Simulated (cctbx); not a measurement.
# Bonding in the diffraction of NaCl

NaCl (space group Fm3̄m, No. 225), with a = 5.682 Å. Static structure factors of the conventional cell, from a density by PBE in GPAW (a 450 eV cutoff and 6 × 6 × 6 k-points), are set against those of free spherical atoms at the same places. The cell and the atoms were relaxed with PBE first.

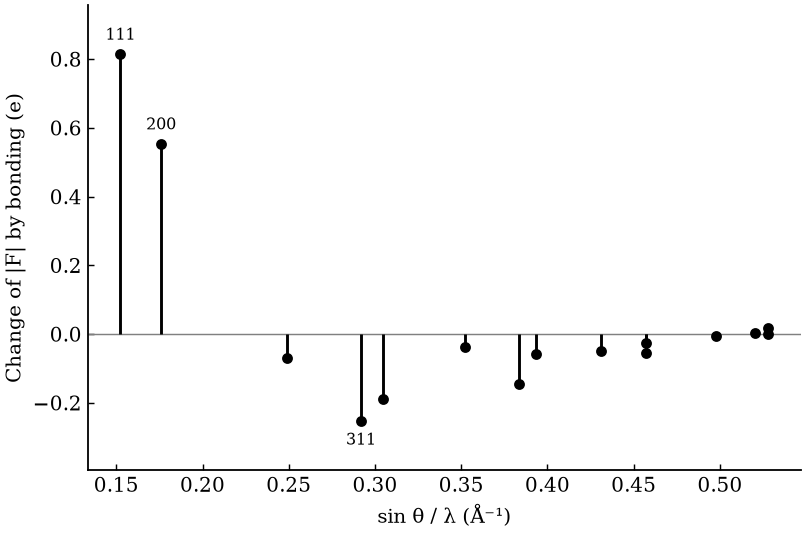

Among the reflections shown the largest change is on 111: |F| goes from 18.16 to 18.97 e, a change of +4.5 %. Past 0.35 Å⁻¹ no reflection shown changes by more than 0.15 e. The outer electrons, which bonding moves, are spread out in space, so they scatter to low angles; the compact cores rule the rest.

| reflection | d (Å) | free atoms (e) | crystal (e) | change (e) |
| --- | --- | --- | --- | --- |
| 111 | 3.280 | 18.16 | 18.97 | 0.814 |
| 200 | 2.841 | 85.60 | 86.15 | 0.553 |
| 220 | 2.009 | 73.12 | 73.06 | −0.070 |
| 311 | 1.713 | 11.14 | 10.88 | −0.254 |
| 222 | 1.640 | 65.13 | 64.94 | −0.189 |
| 400 | 1.420 | 59.45 | 59.42 | −0.036 |
| 331 | 1.304 | 10.81 | 10.67 | −0.144 |
| 420 | 1.270 | 55.15 | 55.09 | −0.057 |

Unless a measurement is named, the values are calculated.

Wall times in the study that this comes from, which may hold more runs than are used here (NaCl), on shared hosts:

| program | run | level | atoms | k-mesh | cutoff | hardware | wall time |
| --- | --- | --- | --- | --- | --- | --- | --- |
| GPAW | SCF and density | PBE | 2 | 6×6×6 | 450 eV | 4 MPI ranks of Arm Neoverse N1 | 6.2 s |
| cctbx | structure factors | – | – | – | – | 1 thread of Arm Neoverse N1 | 0.44 s |

Each time is that of one step. Some steps read the files of earlier runs, which need not all be listed here.
